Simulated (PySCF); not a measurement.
## Electronic structure of C$_{2}$H$_{4}$F$_{3}$PSi$_{2}$ in real space

The calculation's input:

```
{"job": {"kind": "uv", "xc": "wB97X-D", "basis": "def2-SVPD", "nstates": 8, "ntriplets": 3}, "charge": 0, "multiplicity": 1}
C      0.336358     2.604112     0.871491
C      0.108828     1.598676     0.248974
Si    -0.332005     0.036144    -0.651269
P     -2.334384    -0.777973    -0.018220
Si     1.383023    -1.439345    -0.339092
F      1.686623    -1.936290     1.140967
F      1.274189    -2.808553    -1.139533
F      2.795198    -0.886106    -0.813274
H      0.549437     3.487399     1.403304
H     -0.459331     0.396856    -2.075614
H     -2.068035    -0.743471     1.342878
H     -2.938703     0.467867     0.003361
```

Run with:

```sh
OMP_NUM_THREADS=1 python probes_run.py task.json out
```

Geometry: GFN2-xTB.

These are results of wB97X-D/def2-SVPD, SCF density, gas phase (PySCF 2.14.0), not measurements.

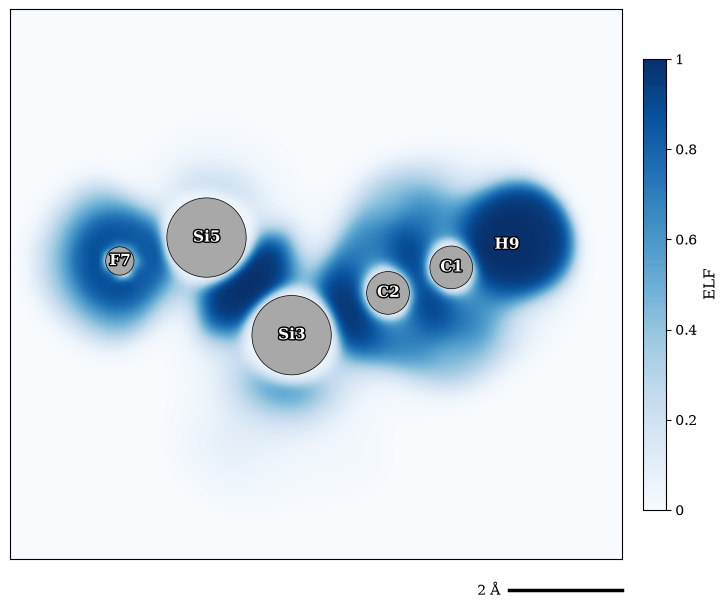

Figure 1. ELF on the plane of atoms C2, Si3 and Si5. Grey discs cover the atomic cores.

Question: Describe what can be read from this map.

Answer: The section cuts through C, Si, F and H sites. C–C (1.20 Å): the ELF peaks at about 0.85 between the atoms; a multiple bond. Si–F (1.59 Å): the ELF peaks at about 0.85 in the valence shell of F, 0.6 Å from its nucleus, and is about 0.45 at the midpoint. C–Si (1.86 Å): the ELF peaks at about 0.95 between the atoms: localised, covalent bonding. Si–Si (2.28 Å): the ELF peaks at about 1 between the atoms; localised, covalent bonding. C–H (1.05 Å): the ELF climbs to about 1 towards the hydrogen, as it does in any bond to H; an ordinary covalent bond to hydrogen. The ELF also peaks beside F7, away from the bonds: lone-pair regions.

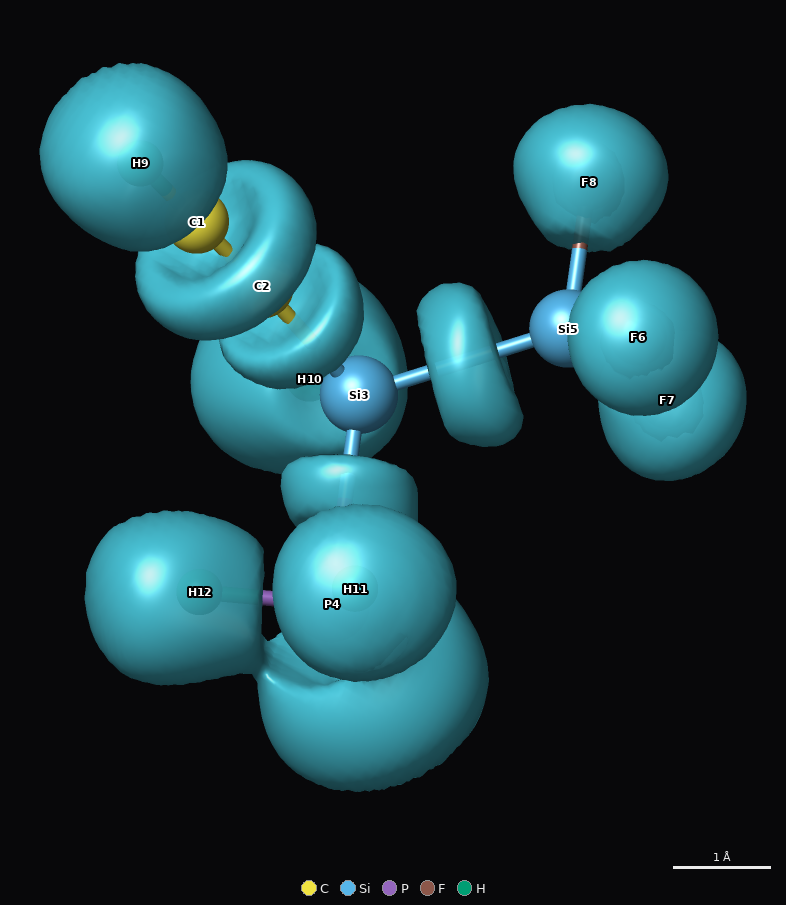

Figure 2. Isosurface of the ELF at 0.75 (cyan), seen at a tilt. Only the valence region is drawn (cores and ρ < 0.01 e/Å³ removed).

Question: Identify the bonds, lone pairs and shells in this picture.

Answer: At this value the surface marks out one region between bonded C–C atoms (shared pairs), one region between bonded C–Si atoms (shared pairs), one region between bonded Si–Si atoms (shared pairs), two regions around hydrogen nuclei, three regions wrapped around F (its lone pairs, merged into a ring or cap) and one joined region spread over several atoms (H, P), in which their bonds and any lone pairs are merged.

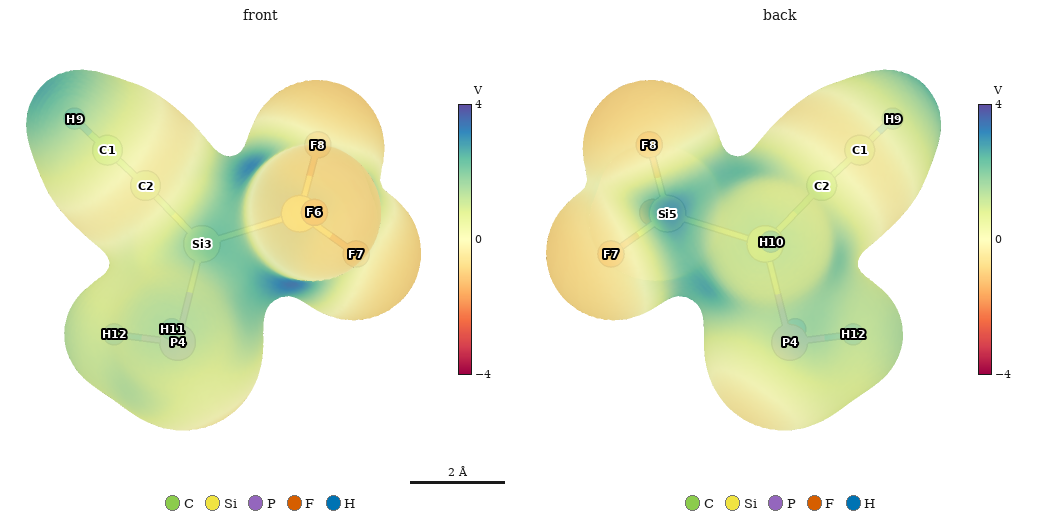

Figure 3. The molecular electrostatic potential painted on the density surface at 0.004 e/bohr³, seen from the front and from behind; the colour scale runs from red (negative) to blue (positive).

Question: Where is the surface potential most negative and most positive?

Answer: The most negative region (about −0.9 V) lies over F7 and F8, the most positive (about +3.1 V) over Si5.

The TDDFT wB97X-D/def2-SVPD run behind this (12 atoms in its input) took 97 s of wall time on one thread of Arm Neoverse N1, with a peak memory of 0.89 GiB. The host was shared with other jobs, which can slow a run.
